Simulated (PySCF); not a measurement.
# One shape, several levels: CH4O (methanol)

We compute a comparison of 4 runs (B3LYP/STO-3G, SVWN5/STO-3G, UPBE0/STO-3G, UMP2/STO-3G) of CH4O (methanol). The job is set up through a Python script.

The results are computed with PySCF 2.14.0.

8 further runs of the same task are left out: 8 set aside as unsound or not needed.

## (1) The structure to begin with

CH4O has 6 atoms, charge 0, and is taken as a singlet. SMILES: `CO`. The C1–O2 distance was set to 2.114 Å, away from the relaxed value. At this shape a bond of the SMILES string is far longer than usual.

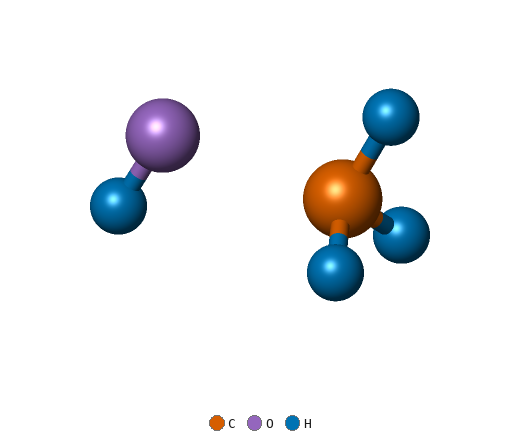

The structure, seen from a chosen angle (carbon orange, oxygen purple, hydrogen blue).

## (2) A single-point energy at B3LYP/STO-3G (run 1)

File run.py:

```python
from pyscf import gto, dft

molecule = gto.M(
    atom='''
C       -0.050100      -0.469353      -0.928608
O       -0.165000       0.316500       1.030100
H       -0.826400      -1.230353      -1.013808
H        0.917100      -0.945553      -1.132108
H       -0.234400       0.292447      -1.696308
H        0.512100       0.988500       1.129100
''',
    spin=0,
    verbose=3,
    basis='sto-3g',
    max_memory=1860,
)

mf = dft.RKS(molecule)
mf.xc = 'b3lyp'
mf.grids.level = 5
mf.conv_tol = 1e-10
mf.kernel()
if not mf.converged:
    mf = mf.newton().run(mf.mo_coeff, mf.mo_occ)

energy = mf.e_tot
print('E(%s) = %.9f' % ('B3LYP', energy))
```

Command:

```
$ OMP_NUM_THREADS=1 python run.py
```

What it wrote:

```text
converged SCF energy = -114.045545055723
E(B3LYP) = -114.045545056
```

Run time: 2.2 s. Hardware: 1 thread of Arm Neoverse V2, shared host; peak memory 0.18 GiB.

## (3) The energy at SVWN5/STO-3G (run 2)

File job.py:

```python
from pyscf import gto, dft

mol = gto.M(
    atom='''
C     -0.094675    -0.886949    -1.754815
O     -0.311805     0.598098     1.946607
H     -1.561670    -2.325030    -1.915819
H      1.733068    -1.786836    -2.139374
H     -0.442952     0.552645    -3.205558
H      0.967729     1.867994     2.133690
''',
    unit='bohr',
    verbose=3,
    basis='sto-3g',
    max_memory=1860,
)

mf = dft.RKS(mol, xc='svwn')
mf.grids.level = 5
mf.conv_tol = 1e-10
mf.kernel()
if not mf.converged:
    mf = mf.newton().run(mf.mo_coeff, mf.mo_occ)

energy = mf.e_tot
print('Final energy', energy)
```

Command:

```
$ OMP_NUM_THREADS=1 python job.py
```

What it wrote:

```text
converged SCF energy = -113.087654335368
Final energy -113.08765433536827
```

Run time: 1.6 s. Hardware: 1 thread of Arm Neoverse V2, shared host; peak memory 0.14 GiB.

Run 3 isn't shown in full; the table further down has it.

## (4) A single-point energy at UMP2/STO-3G (run 4)

File calc.py:

```python
from pyscf import gto, mp

mol = gto.Mole()
mol.atom = '''
C     -0.050100    -0.469353    -0.928608
O     -0.165000     0.316500     1.030100
H     -0.826400    -1.230353    -1.013808
H      0.917100    -0.945553    -1.132108
H     -0.234400     0.292447    -1.696308
H      0.512100     0.988500     1.129100
'''
mol.verbose = 3
mol.spin = 0
mol.max_memory = 1860
mol.basis = 'sto-3g'
mol.build()

mf = mol.UHF()
mf.conv_tol = 1e-10
mf.kernel()
if not mf.converged:
    mf = mf.newton().run(mf.mo_coeff, mf.mo_occ)
for _ in range(3):
    mo, _, stable, _ = mf.stability(return_status=True)
    if stable:
        break
    mf.kernel(mf.make_rdm1(mo, mf.mo_occ))

pt = mp.MP2(mf, frozen=2).run()
energy = pt.e_tot
print('E(%s) = %.9f' % ('MP2', energy))
```

Command:

```
$ OMP_NUM_THREADS=1 python calc.py
```

What it wrote:

```text
converged SCF energy = -113.361211187815  <S^2> = 2.1742608e-12  2S+1 = 1
<class 'pyscf.scf.uhf.UHF'> wavefunction has an internal instability
converged SCF energy = -113.43932378338  <S^2> = 0.82595989  2S+1 = 2.0745697
<class 'pyscf.scf.uhf.UHF'> wavefunction is stable in the internal stability analysis
E(UMP2) = -113.501353889293  E_corr = -0.0620301059124315
E(SCS-UMP2) = -113.51080655464  E_corr = -0.0714827712594394
E(MP2) = -113.501353889
```

Run time: 0.68 s. Hardware: 1 thread of Arm Neoverse V2, shared host; peak memory 0.12 GiB.

## (5) Overview of the runs

```csv
run,level,follow instability,integration grid,energy (Eh),dipole moment (D) of the reference,HOMO energy (eV),LUMO energy (eV),wall time
1,B3LYP/STO-3G,–,5,-114.045545,1.38,-3.76,0.72,2.2 s
2,SVWN5/STO-3G,–,5,-113.087654,1.42,-1.40,-0.02,1.6 s
3,UPBE0/STO-3G,yes,5,-113.920814,1.42,-4.07,1.02,6.9 s
4,UMP2/STO-3G,yes,–,-113.501354,1.19,-10.08,8.77,0.68 s
```

## (6) What came out

```
                                          quantity          value
                               run 4: total energy  -113.50135 Eh
       run 4: dipole moment (Hartree–Fock density)         1.19 D
        run 4: HOMO energy (Hartree–Fock orbitals)      -10.08 eV
        run 4: LUMO energy (Hartree–Fock orbitals)        8.77 eV
      run 4: HOMO–LUMO gap (Hartree–Fock orbitals)       18.86 eV
run 4: correlation energy (2 core orbitals frozen)      -62.0 mEh
          run 4: ⟨S²⟩ of the reference determinant          0.826
```

In words: Over runs 1, 2, 3 the dipole moment (its size) runs from 1.38 D (B3LYP/STO-3G) to 1.42 D (SVWN5/STO-3G). Over runs 1, 2, 3 the HOMO–LUMO gap runs from 1.38 eV (SVWN5/STO-3G) to 5.09 eV (UPBE0/STO-3G). Totals of different functionals can't be ranked against each other. In runs 1, 2, 3, 4 the basis is minimal, so the values are rough. Spin contamination of the reference: run 4 ⟨S²⟩ = 0.83. Where it is this large, the reference is a mixture of spin states, and values that rest on it are in doubt. All runs together took 11 s, the longest 6.9 s.
